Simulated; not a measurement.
Run report: YbS, single-point calculation

System: YbS (P6₃/mmc, 4 atoms in the cell).
Method: DFT, PBE, plane waves, PAW, no spin polarisation.

The structure was built on a prototype by a generator; it need not be a known phase.

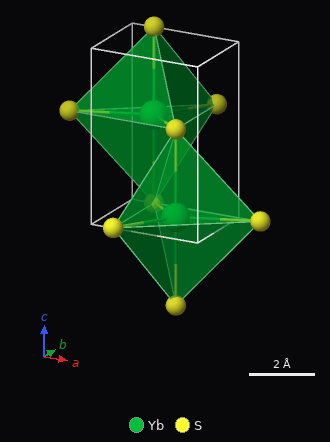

**Figure 1.** The structure (polyhedral view of the cell of the calculation, seen slightly off an axis; polyhedra are completed across the faces of the cell). An atom can appear more than once, as a periodic image.

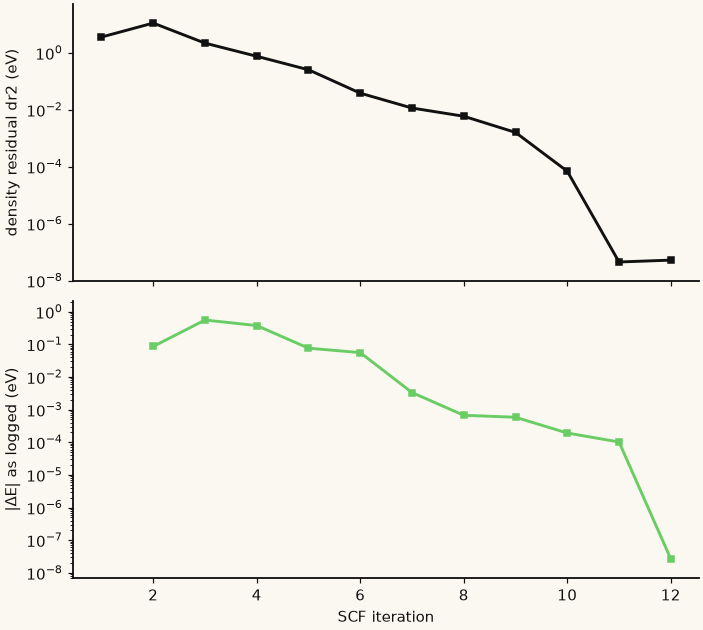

**Figure 2.** Convergence of the self-consistent field: density residual dr2 and size of the energy change against the SCF iteration. The residual comes down, with one marked jump up, by a factor of about 3, at step 2.

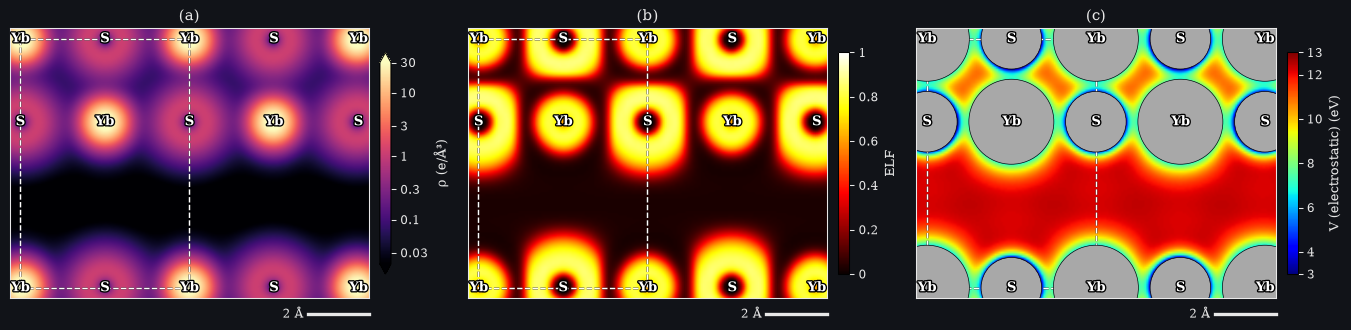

**Figure 3.** (a) valence electron density; (b) electron localisation function; (c) electrostatic potential energy of an electron on the (110) plane of the conventional cell. Grey discs, where drawn, cover atomic cores. Atoms in the plane: Yb and S. Yb–S (2.73 Å): ρ at the midpoint is about 0.28 e/Å³; the ELF is about 0.25 at the midpoint, which marks a largely ionic contact. Away from the nuclei the density in this plane falls to 0.01 e/Å³ at its lowest. The strong features right at Yb lie inside the PAW spheres (semicore, d or f shells) and say nothing about bonding. Outside the cores the potential energy rises away from the atoms and is highest about 3.0 Å from the nearest atoms; outside the discs it spans about 9 eV, and its zero is arbitrary. Core electrons are frozen (PAW), so the fields are smoothed inside the atomic spheres.

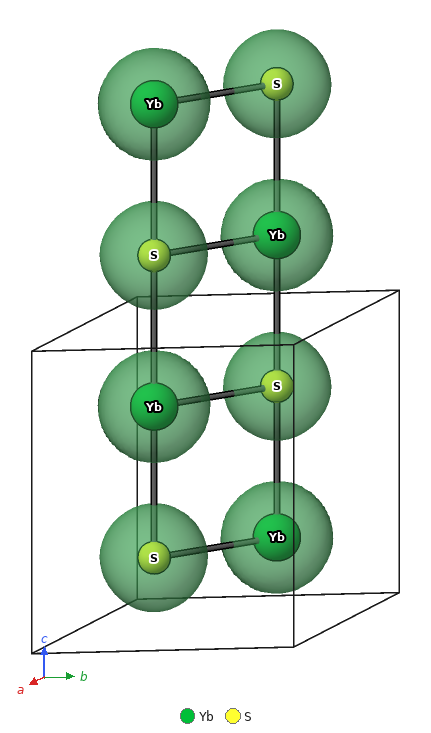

**Figure 4.** Isosurface of the valence charge density (pseudo) at 0.6 e/Å³ (green), seen slightly off an axis. Sticks mark near contacts. The outline is the cell set on symmetry axes. At this value the density breaks into separate islands; it holds about 80 % of the electrons treated as valence (semicore included). It is pinched off along the Yb–S (2.73 Å) and Yb–S (2.78 Å) contacts. On the grid the lowest density along these lines, outside the cores, is 0.28 e/Å³ (Yb–S, 2.73 Å) and 0.25 e/Å³ (Yb–S, 2.78 Å).

The input that produced these results follows, with the program's output.

### The input
```yaml
crystal:
  lattice:
    - [4.735689195913, -2.886755663965e-11, 0.0]
    - [-2.367844597932, 4.101227148103, 0.0]
    - [0.0, 0.0, 5.5690689091]
  atoms:
    - { symbol: Yb, position: [0.6666666666667, 0.3333333333333, 0.0626] }
    - { symbol: Yb, position: [0.3333333333333, 0.6666666666667, 0.5626] }
    - { symbol: S, position: [0.6666666666667, 0.3333333333333, 0.5626] }
    - { symbol: S, position: [0.3333333333333, 0.6666666666667, 0.0626] }
basis:
  ecutwfc: 420
  ecutrho_ratio: 4
kpoints:
  mp_grid: { grid: [10, 10, 8] }
hamiltonian:
  xc: pbe
scf:
  occupations: { method: gaussian, width: 0.05 }
  initial_density: { chi_scale: 0.3 }
output:
  forces: true
  stress: true
  write_density: true
  write_potential: true
  elf: true
  volumetric_format: npy
```

Run as:
```bash
dft run input.yaml --threads 2 --pin off --max-ram 2662MiB --backend cpu --events-out ev --progress --plain --runs-dir out
```

### The program's output
```
Engine: dft, aarch64-unknown-linux-gnu
Pseudopotentials: kind: paw
Pseudopotential: Yb, paw, valence charge 24, recommended cutoff 420 eV (normal), Yb.paw
Pseudopotential: S, paw, valence charge 6, recommended cutoff 420 eV (normal), S.paw
Functional definition: PBE
  parameter kappa = 0.804
  parameter beta = 0.06672455060314922
  exchange = pbe_x(kappa = kappa, mu = beta*pi^2/3)
  correlation = pbe_c(beta = beta)
Crystal: 4 atoms, lattice volume = 108.163 Å³
Basis set: ecut = 420 eV, 2089 PW (Γ), exchange–correlation on 64×64×80 points (8 copies of the dense FFT grid, shifted against one another)
Bands: 36, of which v1, the nominal top of the filled ones, is band 30 counted from 1 (29 counted from 0)
Symmetry: 24 space group operations
Space group: P63/mmc (ITA 194), of the structure as read, at distance tolerance 4.8e-5 Å
k-points: 70 of 800
Non-local potential: Yb, projectors of the file, l = 0: 3, l = 1: 2, l = 2: 2, l = 3: 3
Non-local potential: S, projectors of the file, l = 0: 2, l = 1: 2, l = 2: 2
PAW form: soft (Blöchl's): semilocal exchange-correlation on the pseudo side does not see the compensation charge
PAW one-centre angular grid: Yb, 590 points (default); XC on 64 Gauss nodes
PAW one-centre angular grid: S, 110 points (default); XC on 64 Gauss nodes
Initial density: superposition of atomic densities (chi_scale 0.3, normalization cell)
Initial wavefunctions: pseudopotential atomic-orbital guess
Functional: x = pbe(κ = 0.804, μ = 0.2195149727645171), c = pbe(β = 0.06672455060314922)
SCF iter   1: F=—  HF=-29402.964577 eV  |F-HF|=—  |Δ(HF+E_count)|=         —  Δρ=4.43e-2  dr2=3.58e0  ethr=3.10e-3  ⟨swp⟩=6.1  Hψ=10015  notcnv=0
preconditioner: auto → Resta (q_TF=auto, 2.473 Å⁻¹)  ε∞=8.0  [insulator: Δε(μ)=0.308 eV  Ē_g=10.119 eV  σ=0.050 eV  W_gap=1.00  n_scr=22 (ndim 8)  ℏωp=26.7 eV  f_vac=0.043  D(μ)=0.00/eV (n_scr^D=0)  ε∞_Penn≈8.0]
SCF iter   2: F=—  HF=-29403.050925 eV  |F-HF|=—  |Δ(HF+E_count)|=   8.63e-2  Δρ=1.08e-1  dr2=1.11e1  ethr=3.10e-3  ⟨swp⟩=4.6  Hψ=7197  notcnv=0  defer=118  recentre
preconditioner: auto → LDOS  [metal: Δε(μ)=0.014 eV  Ē_g=9.381 eV  σ=0.050 eV  W_gap=0.15  n_scr=22 (ndim 8)  ℏωp=26.7 eV  f_vac=0.054  D(μ)=9.82/eV (n_scr^D=108)  β→1.0]
SCF iter   3: F=—  HF=-29402.493733 eV  |F-HF|=—  |Δ(HF+E_count)|=   5.57e-1  Δρ=3.79e-2  dr2=2.19e0  ethr=3.10e-3  ⟨swp⟩=4.0  Hψ=6713  notcnv=0  defer=93
SCF iter   4: F=—  HF=-29402.116398 eV  |F-HF|=—  |Δ(HF+E_count)|=   3.77e-1  Δρ=2.28e-2  dr2=7.56e-1  ethr=3.10e-3  ⟨swp⟩=2.0  Hψ=3376  notcnv=0  defer=118
SCF iter   5: F=—  HF=-29402.039951 eV  |F-HF|=—  |Δ(HF+E_count)|=   7.64e-2  Δρ=1.66e-2  dr2=2.54e-1  ethr=1.26e-3  ⟨swp⟩=2.8  Hψ=4323  notcnv=0  defer=119
SCF iter   6: F=—  HF=-29401.984093 eV  |F-HF|=—  |Δ(HF+E_count)|=   5.59e-2  Δρ=6.15e-3  dr2=3.83e-2  ethr=4.23e-4  ⟨swp⟩=2.6  Hψ=4498  notcnv=0  defer=115
SCF iter   7: F=—  HF=-29401.980755 eV  |F-HF|=—  |Δ(HF+E_count)|=   3.34e-3  Δρ=3.65e-3  dr2=1.15e-2  ethr=6.39e-5  ⟨swp⟩=2.7  Hψ=4802  notcnv=0  defer=115
SCF iter   8: F=—  HF=-29401.980084 eV  |F-HF|=—  |Δ(HF+E_count)|=   6.71e-4  Δρ=2.54e-3  dr2=5.92e-3  ethr=1.91e-5  ⟨swp⟩=1.0  Hψ=3087  notcnv=0  defer=114
SCF iter   9: F=—  HF=-29401.979500 eV  |F-HF|=—  |Δ(HF+E_count)|=   5.84e-4  Δρ=1.31e-3  dr2=1.60e-3  ethr=9.86e-6  ⟨swp⟩=1.0  Hψ=2407  notcnv=0  defer=114
SCF iter  10: F=—  HF=-29401.979309 eV  |F-HF|=—  |Δ(HF+E_count)|=   1.92e-4  Δρ=2.70e-4  dr2=6.92e-5  ethr=2.67e-6  ⟨swp⟩=2.3  Hψ=3776  notcnv=0  defer=114
SCF iter  11: F=—  HF=-29401.979207 eV  |F-HF|=—  |Δ(HF+E_count)|=   1.02e-4  Δρ=9.13e-6  dr2=4.50e-8  ethr=1.67e-10  ⟨swp⟩=18.9  Hψ=31510  notcnv=0
SCF iter  12: F=-29401.979207 eV  HF=-29401.979207 eV  |F-HF|=7.79e-8  |Δ(HF+E_count)|=   2.66e-8  Δρ=7.18e-6  dr2=5.23e-8  ethr=7.50e-11  ⟨swp⟩=8.1  Hψ=19690  notcnv=0
SCF 1 converged in 12 iterations: F = -29401.979207 eV  dr2 = 5.23e-8
  greatest PAW one-centre occupation: 0.996 electrons in one spin orbital (limit 2), on the Yb atom at site 1 (counted from 0), in its partial waves of l = 0
SCF converged after 12 iterations
Free energy (F): -29401.979207 eV
Harris-Foulkes:  -29401.979207 eV  (|F-HF|=7.79e-8)
Internal energy: -29401.978426 eV  (E = F + TS)
E sigma→0 (E₀):  -29401.978817 eV
Entropy (-TS):   -0.000781 eV (-0.195 meV/atom)
Fermi energy:    9.981859 eV
--- Per-component energies (eV) ---
  E_band       = -8.751404
  E_kinetic    = 928.898200
  E_local      = -13900.383160  (includes V_loc(G=0)·N_el)
  E_nonlocal   = 1160.171774
  E_hartree    = 6084.728004
  E_xc         = -524.503644
  E_vxc        = -586.445115  (∫ρ·V_xc dr)
  E_paw        = -15911.190991  (= ΣΔE_a)
  E_vpaw       = 219.516261  (= ΣTr[D̂ρ^β])
  E_aug_tail   = 0.000009  (compensation charges beyond the density's cutoff)
  E_ewald      = -7239.698617
  E_smearing   = -0.000781  (= −TS)
  E_closure    = 0.000000  (closes the sum)
  Σ components = -29401.979207   (vs F -29401.979207, Δ=0.00e0)
--- Forces (eV/Å), atoms counted from 1 ---
  atom   1  Yb     0.00000000     0.00000000     0.00000000
  atom   2  Yb    -0.00000000    -0.00000000     0.00000000
  atom   3  S     -0.00000000     0.00000000     0.00000000
  atom   4  S     -0.00000000    -0.00000000     0.00000000
  max |Σ_I F_I| component: 4.63e-17 eV/Å
--- Stress (GPa, compression-positive) ---
        0.032291       0.000000       0.000000
        0.000000       0.032291       0.000000
        0.000000       0.000000       0.040082
  P = ⅓ Tr σ = 0.0349 GPa (0.349 kbar)
--- Band table (eV; the first three rows and the last of 70) ---
  k-point 0: bands = ["-41.5746", "-41.5654", "-14.1170", "-14.0831", "-14.0831", "-14.0128", "-14.0128", "-13.9343", "-4.0939", "-3.4806", "5.4835", "5.6849", "5.6849", "5.9461", "5.9461", "7.0675", "9.4838", "9.6719", "9.6719", "9.6981", "9.6981", "9.7103", "9.7170", "9.7195", "9.7195", "9.7238", "9.7311", "9.7939", "9.7939", "10.0162", "10.3526", "11.4143", "11.4143", "12.6242", "12.6490", "14.2721"]
  k-point 1: bands = ["-41.5742", "-41.5658", "-14.1126", "-14.0804", "-14.0804", "-14.0155", "-14.0155", "-13.9439", "-4.0441", "-3.4723", "5.3710", "5.6806", "5.6806", "5.9175", "5.9175", "6.7546", "9.5295", "9.6687", "9.6687", "9.6900", "9.6900", "9.7043", "9.7175", "9.7235", "9.7254", "9.7254", "9.7306", "9.7852", "9.7852", "9.9427", "10.4580", "11.5899", "11.5899", "12.6671", "13.1443", "14.3444"]
  k-point 2: bands = ["-41.5732", "-41.5668", "-14.0989", "-14.0727", "-14.0727", "-14.0230", "-14.0230", "-13.9702", "-3.9108", "-3.4629", "5.1388", "5.6737", "5.6737", "5.8473", "5.8473", "6.0993", "9.6007", "9.6616", "9.6616", "9.6763", "9.6763", "9.6971", "9.7190", "9.7204", "9.7290", "9.7340", "9.7340", "9.7696", "9.7696", "9.8439", "10.7018", "12.0797", "12.0797", "12.5054", "14.3437", "14.5205"]
  k-point 69: bands = ["-41.5696", "-41.5696", "-14.1717", "-14.1717", "-14.0664", "-14.0664", "-13.9587", "-13.9587", "-3.2617", "-3.2617", "4.3587", "4.3587", "5.8593", "5.8593", "6.1234", "6.1234", "9.6721", "9.6721", "9.6780", "9.6780", "9.6841", "9.6841", "9.7066", "9.7066", "9.7280", "9.7280", "9.7574", "9.7574", "9.7795", "9.7795", "11.0763", "11.0763", "13.2452", "13.2452", "14.1352", "14.1352"]
```

### File rho_z.tsv
```
# z_ang	rho[e/angstrom^3]
# format = dft-planar-average/11
# lattice	4.735689196	-0.000000000	0.000000000
# lattice	-2.367844598	4.101227148	0.000000000
# lattice	0.000000000	0.000000000	5.569068909
# sites	4
# site	70	2.367844598	1.367075716	0.348623714
# site	70	0.000000000	2.734151432	3.133158168
# site	16	2.367844598	1.367075716	3.133158168
# site	16	0.000000000	2.734151432	0.348623714
0.000000	9.583212e-1
0.139227	1.303202e0
0.278453	1.533438e0
0.417680	1.534449e0
0.556907	1.305696e0
0.696134	9.611510e-1
0.835360	6.355135e-1
0.974587	3.994568e-1
1.113814	2.531887e-1
1.253041	1.682520e-1
1.392267	1.198200e-1
1.531494	9.356076e-2
1.670721	8.207120e-2
1.809947	8.202762e-2
1.949174	9.341697e-2
2.088401	1.195353e-1
2.227628	1.677452e-1
2.366854	2.523060e-1
2.506081	3.979616e-1
2.645308	6.332312e-1
2.784534	9.583212e-1
2.923761	1.303202e0
3.062988	1.533438e0
3.202215	1.534449e0
3.341441	1.305696e0
3.480668	9.611510e-1
3.619895	6.355135e-1
3.759122	3.994568e-1
3.898348	2.531887e-1
4.037575	1.682520e-1
4.176802	1.198200e-1
4.316028	9.356076e-2
4.455255	8.207120e-2
4.594482	8.202762e-2
4.733709	9.341697e-2
4.872935	1.195353e-1
5.012162	1.677452e-1
5.151389	2.523060e-1
5.290615	3.979616e-1
5.429842	6.332312e-1
```

### Summary

```tsv
quantity	value
outcome	converged
space group (tolerance 0.01 Å)	P6₃/mmc (194)
electrons treated	60
free energy	−29401.9792 eV
Fermi energy	9.982 eV
pressure	0.03 GPa
largest force (length of the vector)	under 0.001 eV/Å
hardware	2 threads of Arm Neoverse V2, 24 GiB of memory available, shared host
wall time	14 s (CPU time 28 s)
peak memory	0.47 GiB
```

### Notes

Settings chosen away from the usual ones: scf.initial_density.chi_scale = 0.3, kpoints.mp_grid.grid = [10, 10, 8].
